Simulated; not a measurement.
# Si4NH13O: geometry relaxation (part 3 of 3)

Si4NH13O; RKS PBE0-D4/def2-TZVP. The geometry is a transition state displaced along its imaginary mode. The reaction was set up to form Si1–N7 and Si2–H6 and to break Si1–Si2 and H6–N7 (atoms counted from 1 in the order of the input); sticks are drawn by distance alone.

Geometry of the input (Å):
```
Si -0.2827  0.2075  -0.6679
Si 1.1140  -1.9013  1.5857
Si -1.0203  1.6720  -2.2881
Si -1.3043  0.4504  1.4371
O  -0.2288  -1.2799  -1.3614
H  1.6426  -0.0205  0.6493
N  1.3947  0.7251  -0.3935
H  0.4078  -2.9931  0.7670
H  2.4521  -2.5344  1.6887
H  0.4935  -2.1922  2.9443
H  -0.2447  1.5387  -3.5503
H  -0.8332  3.0490  -1.7533
H  -2.4571  1.4252  -2.5434
H  -0.3650  1.1919  2.3163
H  -1.7950  -0.8058  2.0453
H  -2.4990  1.3409  1.2464
H  -0.0415  -2.0188  -0.7565
H  2.0571  0.4209  -1.1043
H  1.5098  1.7245  -0.2613
```

Trajectory as extended XYZ, continued:
```
19
Properties=species:S:1:pos:R:3:forces:R:3 step=15 energy=-35246.30153
Si   -0.2117    0.5189   -0.8986   -0.0081   0.0300   0.0566
Si    1.3422   -2.4783    2.0083   -0.0371   0.0669  -0.0469
Si   -1.3153    1.7936   -2.5235   -0.0143   0.0121  -0.0499
Si   -1.1931    0.7066    1.2396   -0.0018  -0.0112  -0.0008
O    -0.3409   -1.0285   -1.4746   -0.0027   0.0108   0.0009
H     1.5927   -1.0582    1.6265   -0.0202  -0.1175   0.0302
N     1.4032    1.0536   -0.6927   -0.0318   0.0500   0.2229
H     0.4983   -3.1203    0.9547    0.0705   0.0663   0.0738
H     2.6371   -3.1979    2.1094   -0.0163   0.0025  -0.0269
H     0.6369   -2.5341    3.3135   -0.0056   0.0057  -0.0460
H    -0.5340    1.7957   -3.7947   -0.0102   0.0077   0.0112
H    -1.4318    3.2051   -2.0562    0.0103  -0.0355   0.0067
H    -2.6849    1.2861   -2.8151    0.0303  -0.0021   0.0166
H    -0.3227    1.4764    2.1755   -0.0027  -0.0047  -0.0083
H    -1.4066   -0.6473    1.8290   -0.0055   0.0036   0.0097
H    -2.5166    1.3864    1.1764    0.0114  -0.0048  -0.0040
H     0.0448   -1.7175   -0.9285    0.0009  -0.0442   0.0040
H     2.0192    1.2604   -1.4598    0.0730   0.0273   0.0245
H     1.7832    1.2992    0.2107   -0.0400  -0.0630  -0.2742
19
Properties=species:S:1:pos:R:3:forces:R:3 step=16 energy=-35246.30439
Si   -0.2034    0.4975   -0.8913    0.0437  -0.0162  -0.0406
Si    1.3088   -2.4254    1.9955   -0.0884   0.1052  -0.1473
Si   -1.3065    1.7664   -2.5192   -0.0521   0.0258   0.0118
Si   -1.1666    0.6791    1.2558   -0.0165   0.0239  -0.0083
O    -0.3265   -1.0543   -1.4619    0.0163   0.0279   0.0462
H     1.6104   -0.9886    1.6947   -0.0422  -0.2349   0.0667
N     1.4030    1.0676   -0.7123   -0.2326  -0.0499  -0.0214
H     0.4702   -2.9785    0.8781    0.1387   0.0888   0.1861
H     2.5789   -3.1946    2.0771   -0.0504   0.0344  -0.0138
H     0.5621   -2.5352    3.2778    0.0421   0.0146  -0.1008
H    -0.5176    1.8168   -3.7868   -0.0215  -0.0067   0.0531
H    -1.4506    3.1616   -2.0085   -0.0096  -0.0423  -0.0397
H    -2.6632    1.2288   -2.8227    0.0458   0.0308  -0.0008
H    -0.2853    1.4461    2.1835   -0.0050  -0.0052  -0.0066
H    -1.3931   -0.6678    1.8572    0.0039   0.0044  -0.0116
H    -2.4839    1.3712    1.1932    0.0081  -0.0053   0.0059
H     0.0558   -1.7359   -0.9032   -0.0122  -0.0508  -0.0135
H     1.9932    1.2982   -1.4919    0.1075   0.0291   0.0348
H     1.8145    1.2471    0.1847    0.1245   0.0263  -0.0002
19
Properties=species:S:1:pos:R:3:forces:R:3 step=17 energy=-35246.30961
Si   -0.2032    0.4969   -0.8867    0.0410  -0.0200   0.0068
Si    1.3151   -2.4160    1.9837   -0.0564   0.0713  -0.0893
Si   -1.3098    1.7657   -2.5128   -0.0260   0.0343  -0.0315
Si   -1.1726    0.6816    1.2563   -0.0008   0.0201  -0.0013
O    -0.3309   -1.0561   -1.4525    0.0048   0.0262   0.0241
H     1.6225   -0.9842    1.6968   -0.0244  -0.1310   0.0352
N     1.4061    1.0581   -0.7034   -0.1487  -0.0034   0.0065
H     0.4815   -2.9584    0.8658    0.0797   0.0516   0.1045
H     2.5819   -3.1884    2.0607   -0.0350   0.0165   0.0028
H     0.5603   -2.5262    3.2585    0.0347  -0.0039  -0.0576
H    -0.5118    1.8005   -3.7740   -0.0189   0.0010   0.0238
H    -1.4590    3.1683   -2.0267    0.0141  -0.0404  -0.0046
H    -2.6670    1.2378   -2.8249    0.0346  -0.0048   0.0085
H    -0.2952    1.4479    2.1881   -0.0049  -0.0059  -0.0040
H    -1.3966   -0.6683    1.8514   -0.0009   0.0028  -0.0001
H    -2.4907    1.3714    1.1928    0.0039  -0.0058   0.0018
H     0.0405   -1.7419   -0.8911   -0.0126  -0.0231  -0.0157
H     2.0097    1.2769   -1.4773    0.0526   0.0106   0.0382
H     1.8192    1.2343    0.1954    0.0632   0.0039  -0.0480
19
Properties=species:S:1:pos:R:3:forces:R:3 step=18 energy=-35246.31295
Si   -0.2059    0.5026   -0.8868    0.0086   0.0086  -0.0088
Si    1.3143   -2.4157    1.9944   -0.0225   0.0138  -0.0283
Si   -1.3159    1.7646   -2.5116   -0.0096   0.0538  -0.0196
Si   -1.1748    0.6876    1.2545    0.0024   0.0143   0.0089
O    -0.3203   -1.0493   -1.4577    0.0172  -0.0241   0.0358
H     1.6309   -0.9822    1.7566   -0.0061  -0.0369   0.0009
N     1.3856    1.1105   -0.7088   -0.2439  -0.0014  -0.3674
H     0.5009   -2.9260    0.8540    0.0320   0.0255   0.0323
H     2.5758   -3.1943    2.0740   -0.0135   0.0098  -0.0010
H     0.5395   -2.5571    3.2506    0.0080  -0.0036  -0.0132
H    -0.5197    1.8018   -3.7727   -0.0107   0.0014   0.0105
H    -1.4667    3.1644   -2.0216   -0.0018  -0.0211  -0.0110
H    -2.6694    1.2295   -2.8218    0.0172  -0.0103   0.0081
H    -0.2961    1.4604    2.1789   -0.0108  -0.0110   0.0015
H    -1.3961   -0.6597    1.8558   -0.0019  -0.0040   0.0061
H    -2.4950    1.3734    1.1901    0.0051  -0.0052  -0.0016
H     0.0609   -1.7346   -0.9023   -0.0277  -0.0279  -0.0160
H     1.9899    1.2956   -1.4920    0.0300  -0.0011   0.0286
H     1.8624    1.1285    0.1663    0.2280   0.0194   0.3343
19
Properties=species:S:1:pos:R:3:forces:R:3 step=19 energy=-35246.24962 accepted=F
Si   -0.2054    0.5114   -0.8876   -0.1082   0.0058  -0.0048
Si    1.3080   -2.4023    1.9995    0.0019  -0.0258   0.0350
Si   -1.3196    1.7667   -2.5096   -0.0398   0.0251  -0.0204
Si   -1.1708    0.6917    1.2536   -0.0236   0.0152   0.0314
O    -0.3045   -1.0469   -1.4458    0.0662  -0.0286   0.0248
H     1.6466   -0.9654    1.8434   -0.0029   0.0229  -0.0154
N     1.3570    1.1968   -0.7192    1.4067  -0.5030   1.5628
H     0.5304   -2.8489    0.8133   -0.0043   0.0006  -0.0104
H     2.5587   -3.1958    2.0799    0.0097  -0.0014  -0.0071
H     0.4961   -2.6001    3.2231   -0.0050   0.0074  -0.0094
H    -0.5272    1.8134   -3.7712    0.0057   0.0011  -0.0032
H    -1.4986    3.1622   -2.0228   -0.0103  -0.0037  -0.0038
H    -2.6572    1.1923   -2.8126   -0.0116   0.0056  -0.0076
H    -0.3011    1.4682    2.1821   -0.0057  -0.0068  -0.0073
H    -1.3949   -0.6521    1.8621    0.0018  -0.0196  -0.0016
H    -2.4944    1.3700    1.1809   -0.0007   0.0008   0.0016
H     0.0664   -1.7298   -0.8802   -0.0510  -0.0126  -0.0185
H     1.9649    1.3154   -1.5178   -0.0902   0.0150  -0.0071
H     1.9456    0.9533    0.1288   -1.1390   0.5022  -1.5388
19
Properties=species:S:1:pos:R:3:forces:R:3 step=20 energy=-35246.31586
Si   -0.1992    0.5034   -0.8858    0.0333  -0.0160   0.0471
Si    1.3093   -2.4006    1.9757    0.0110  -0.0064   0.0110
Si   -1.3097    1.7659   -2.5115   -0.0260  -0.0310  -0.0097
Si   -1.1702    0.6874    1.2552   -0.0226   0.0338   0.0112
O    -0.3180   -1.0596   -1.4269    0.0267  -0.0039   0.0030
H     1.6346   -0.9679    1.7666    0.0005   0.0175   0.0007
N     1.3889    1.1228   -0.7119    0.0468   0.0117  -0.0810
H     0.5123   -2.8841    0.8168   -0.0078  -0.0105  -0.0050
H     2.5661   -3.1851    2.0548    0.0005  -0.0020  -0.0012
H     0.5195   -2.5653    3.2184   -0.0036  -0.0011  -0.0030
H    -0.5220    1.8131   -3.7767   -0.0001  -0.0004   0.0070
H    -1.4834    3.1624   -2.0231    0.0039  -0.0176   0.0043
H    -2.6523    1.1984   -2.8091   -0.0048   0.0143  -0.0147
H    -0.3045    1.4553    2.1953    0.0019   0.0008  -0.0080
H    -1.3964   -0.6610    1.8531    0.0042  -0.0109  -0.0077
H    -2.4919    1.3687    1.1824   -0.0027   0.0019   0.0066
H     0.0305   -1.7431   -0.8469   -0.0367   0.0277  -0.0364
H     2.0105    1.2605   -1.4939   -0.0452   0.0021   0.0541
H     1.8761    1.1287    0.1672    0.0209  -0.0101   0.0217
19
Properties=species:S:1:pos:R:3:forces:R:3 step=21 energy=-35246.31693
Si   -0.1979    0.4962   -0.8802   -0.0178  -0.0037  -0.0659
Si    1.3242   -2.3878    1.9821   -0.0005  -0.0013   0.0006
Si   -1.2999    1.7632   -2.5096   -0.0150   0.0112   0.0085
Si   -1.1752    0.6823    1.2580    0.0176  -0.0099  -0.0005
O    -0.3380   -1.0573   -1.4485    0.0145   0.0690   0.0346
H     1.6438   -0.9520    1.7801   -0.0010   0.0015   0.0031
N     1.3902    1.1192   -0.7104   -0.0132  -0.0283   0.0495
H     0.5362   -2.8722    0.8177   -0.0065  -0.0067  -0.0109
H     2.5828   -3.1688    2.0673   -0.0002   0.0036   0.0013
H     0.5234   -2.5601    3.2168    0.0040   0.0010   0.0053
H    -0.4970    1.8214   -3.7646    0.0050   0.0012   0.0017
H    -1.4791    3.1552   -2.0117    0.0013   0.0037  -0.0054
H    -2.6411    1.2068   -2.8338    0.0080  -0.0060   0.0036
H    -0.3057    1.4514    2.1927   -0.0024  -0.0035   0.0023
H    -1.3945   -0.6702    1.8506   -0.0048   0.0038   0.0059
H    -2.4978    1.3620    1.1900    0.0004  -0.0040  -0.0077
H    -0.0660   -1.7656   -0.8604    0.0178  -0.0225   0.0162
H     1.9962    1.2897   -1.4958    0.0018  -0.0034  -0.0151
H     1.8956    1.0867    0.1594   -0.0091  -0.0056  -0.0273
19
Properties=species:S:1:pos:R:3:forces:R:3 step=22 energy=-35246.31771
Si   -0.1978    0.5044   -0.8810   -0.0097  -0.0105   0.0425
Si    1.3171   -2.3932    1.9797    0.0008   0.0020   0.0026
Si   -1.3031    1.7658   -2.5122    0.0029   0.0104  -0.0053
Si   -1.1732    0.6866    1.2592   -0.0008  -0.0014  -0.0099
O    -0.3283   -1.0521   -1.4370    0.0032  -0.0237   0.0095
H     1.6251   -0.9552    1.7730   -0.0048  -0.0029  -0.0020
N     1.3906    1.1226   -0.7071    0.0001   0.0110  -0.0285
H     0.5174   -2.8864    0.8260    0.0003   0.0020  -0.0002
H     2.5831   -3.1634    2.0502    0.0026  -0.0020  -0.0012
H     0.5361   -2.5687    3.2266   -0.0009   0.0004  -0.0003
H    -0.4934    1.8300   -3.7627    0.0007   0.0005   0.0021
H    -1.4973    3.1572   -2.0181    0.0011  -0.0041   0.0010
H    -2.6359    1.1938   -2.8421    0.0026  -0.0042   0.0040
H    -0.3062    1.4548    2.1965   -0.0009   0.0007   0.0018
H    -1.3956   -0.6650    1.8530   -0.0007   0.0006  -0.0004
H    -2.4962    1.3651    1.1875   -0.0048   0.0019   0.0029
H    -0.0391   -1.7536   -0.8475   -0.0062   0.0161  -0.0157
H     1.9900    1.2881   -1.4988    0.0235   0.0055  -0.0051
H     1.9069    1.0693    0.1546   -0.0088  -0.0022   0.0024
19
Properties=species:S:1:pos:R:3:forces:R:3 step=23 energy=-35246.31793
Si   -0.1935    0.5027   -0.8767   -0.0022   0.0055  -0.0086
Si    1.3123   -2.3934    1.9747   -0.0017  -0.0040   0.0003
Si   -1.3012    1.7627   -2.5074    0.0011  -0.0060   0.0024
Si   -1.1744    0.6912    1.2599    0.0067  -0.0050   0.0054
O    -0.3246   -1.0542   -1.4320   -0.0054   0.0128  -0.0080
H     1.6087   -0.9543    1.7609   -0.0005   0.0025  -0.0004
N     1.3953    1.1241   -0.7111   -0.0002  -0.0019   0.0040
H     0.5086   -2.8948    0.8273   -0.0005   0.0007  -0.0001
H     2.5836   -3.1553    2.0389    0.0021  -0.0005   0.0002
H     0.5401   -2.5703    3.2269   -0.0002   0.0007  -0.0002
H    -0.4895    1.8353   -3.7559    0.0015   0.0010  -0.0013
H    -1.5051    3.1509   -2.0092   -0.0006   0.0012   0.0009
H    -2.6292    1.1813   -2.8400   -0.0031   0.0014  -0.0022
H    -0.3089    1.4583    2.1996   -0.0006   0.0028   0.0007
H    -1.4002   -0.6593    1.8550   -0.0022   0.0002  -0.0017
H    -2.4965    1.3719    1.1850    0.0033  -0.0007  -0.0037
H    -0.0326   -1.7567   -0.8462    0.0057  -0.0105   0.0130
H     1.9977    1.2827   -1.5024   -0.0016   0.0010   0.0022
H     1.9093    1.0772    0.1524   -0.0017  -0.0011  -0.0030
19
Properties=species:S:1:pos:R:3:forces:R:3 step=24 energy=-35246.31798
Si   -0.1936    0.5030   -0.8766    0.0005   0.0018   0.0014
Si    1.3114   -2.3942    1.9737   -0.0003   0.0003   0.0000
Si   -1.3016    1.7614   -2.5084    0.0003   0.0005   0.0020
Si   -1.1722    0.6911    1.2609    0.0007   0.0014  -0.0012
O    -0.3240   -1.0547   -1.4295   -0.0010  -0.0022  -0.0011
H     1.6063   -0.9548    1.7589   -0.0002  -0.0005   0.0002
N     1.3948    1.1249   -0.7108    0.0005   0.0022  -0.0031
H     0.5069   -2.8964    0.8272    0.0003  -0.0006   0.0004
H     2.5835   -3.1550    2.0375   -0.0001   0.0000  -0.0002
H     0.5401   -2.5705    3.2265   -0.0001  -0.0001   0.0000
H    -0.4875    1.8375   -3.7552    0.0007  -0.0002   0.0000
H    -1.5088    3.1488   -2.0088    0.0000  -0.0003   0.0002
H    -2.6283    1.1791   -2.8447    0.0000  -0.0004  -0.0005
H    -0.3064    1.4578    2.2009   -0.0002  -0.0007   0.0006
H    -1.4012   -0.6593    1.8548   -0.0003  -0.0003   0.0005
H    -2.4929    1.3740    1.1845   -0.0003   0.0001   0.0002
H    -0.0324   -1.7554   -0.8409    0.0003  -0.0010   0.0009
H     1.9963    1.2863   -1.5022    0.0008   0.0006   0.0007
H     1.9096    1.0765    0.1521   -0.0018  -0.0005  -0.0009
```

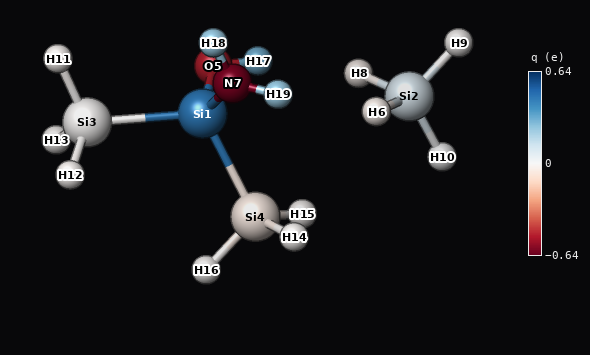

*Mulliken charges, as the colour of each atom (ball-and-stick view, seen at a tilt; atoms are numbered from 1 in the order of the input).*

By element: Si −0.05 to +0.46, O −0.49, H −0.03 to +0.30 and N −0.61 e.

Results in brief:

```tsv
quantity	value
outcome	converged
total energy	−35246.3180 eV
mean-field energy	−35245.8773 eV
dispersion energy	−0.4407 eV
SCF solution under orbital rotations	stable
largest force (length of the vector) at the end	0.004 eV/Å
dipole moment	2.70 D
hardware	4 CPU threads and a GPU, shared host
wall time	28 s (CPU time 50 s)
peak memory	0.97 GiB
```

Hardware: one NVIDIA H100 GPU, with 4 threads of AMD EPYC 7R13. The machine and GPU were shared, and the program was a development build.
